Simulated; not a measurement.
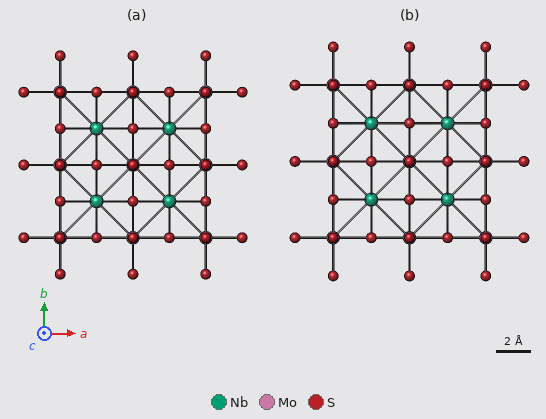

The structure of solid NbMoS3 (a generated structure, set up in Pm-3m) (coarse preliminary run) before (left) and after (right) a relaxation, at one scale.

A ball-and-stick model of the cell of the calculation, repeated 2 × 2 × 1 with one cell outlined, seen along the c axis.

Computed with DFT PBE, scalar-relativistic, plane waves, PAW. Set-up: plane-wave cutoff 420 eV; k-point mesh 4 × 4 × 4; occupations gaussian; smearing width 0.1 eV; collinear spin; cell and atoms relaxed; force threshold 0.04 eV/Å; at most 70 steps.

Q: What changed between the two?

A: The energy falls by 147 meV per atom in 2 accepted moves (3 points after the start). All forces vanish by symmetry, so only the cell relaxes. The pressure goes from 20.89 to −0.13 GPa. At 1 point the geometry stayed and the basis and grid were re-selected for the new cell (energy shift of 0.4 meV per atom at most each time). The atoms keep their places relative to the cell (all moves are under 0.005 Å). The drawn cell changes as follows: a = b = c 4.397 → 4.609 Å (+4.8 %); the volume changes by +15.2 %. Some distances before and after: Nb–S 3.109 → 3.259 Å, Mo–S 2.198 → 2.304 Å. The space group stays Pm-3m (No. 221). The program noted that the starting moments weren't kept. The run may lie on a higher electronic state than the lowest, so the end point isn't shown to be the ground-state structure.

Time and hardware: the PBE cell relaxation behind this (5 atoms in its input) took 25 s of wall time on one thread of AMD EPYC 7B13 (Zen 3), with a peak memory of 0.47 GiB. The command was `dft run input.yaml --threads 1 --pin off --max-ram 2560MiB --backend cpu --events-out ev --progress --plain --runs-dir out`. The host was shared, so the time is rough. The program was a development build.
